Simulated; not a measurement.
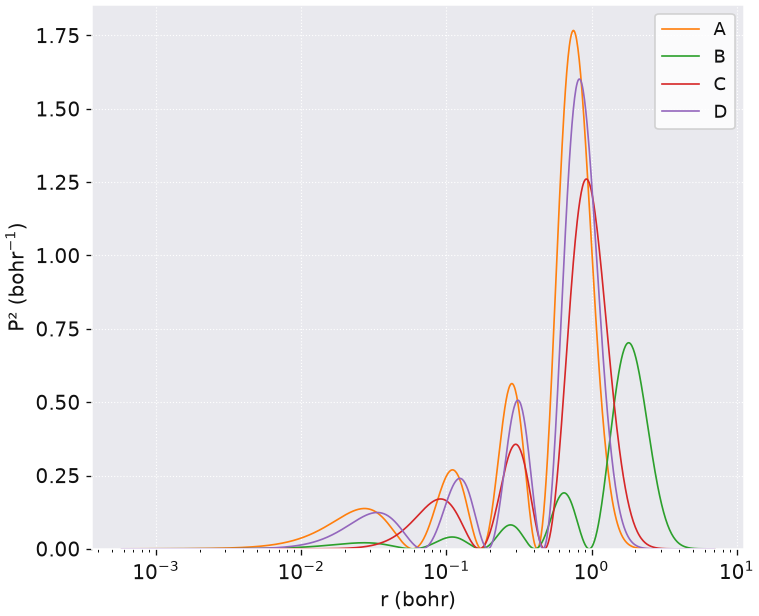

System: Rn³⁺ (Z = 86, 83 electrons), configuration [Xe] 4f14 5d10 6s1 6p4 (6p1/2: 2, 6p3/2: 2). Theory: Dirac Kohn-Sham, PBEsol, spin-unpolarised, spherical densities, point nucleus (computed with the in-house radial solver).

```
Z 86
configuration [Xe] 4f14 5d10 6s1 6p4
relativity Dirac
functional pbe_sol,pbe_sol
spin unpolarised
j_filling energy
nucleus point
c 137.035999084
```

The plot shows the radial probability densities P² (large components) of 5p3/2, 6p1/2, 5p1/2 and 5d3/2.

**Which curve belongs to which orbital?**

A is 5p1/2; B is 6p1/2; C is 5d3/2; D is 5p3/2. 5p1/2: outer maximum at 0.749 bohr, ⟨r⟩ = 0.811 bohr, 3 nodes, eigenvalue −184.2 eV; 5p3/2: outer maximum at 0.822 bohr, ⟨r⟩ = 0.894 bohr, 3 nodes, eigenvalue −151.3 eV; 5d3/2: outer maximum at 0.919 bohr, ⟨r⟩ = 1.05 bohr, 2 nodes, eigenvalue −80.8 eV; 6p1/2: outer maximum at 1.80 bohr, ⟨r⟩ = 2.00 bohr, 4 nodes, eigenvalue −38.7 eV.

Cost: the run behind this needed 0.25 s on one thread (processor not recorded).
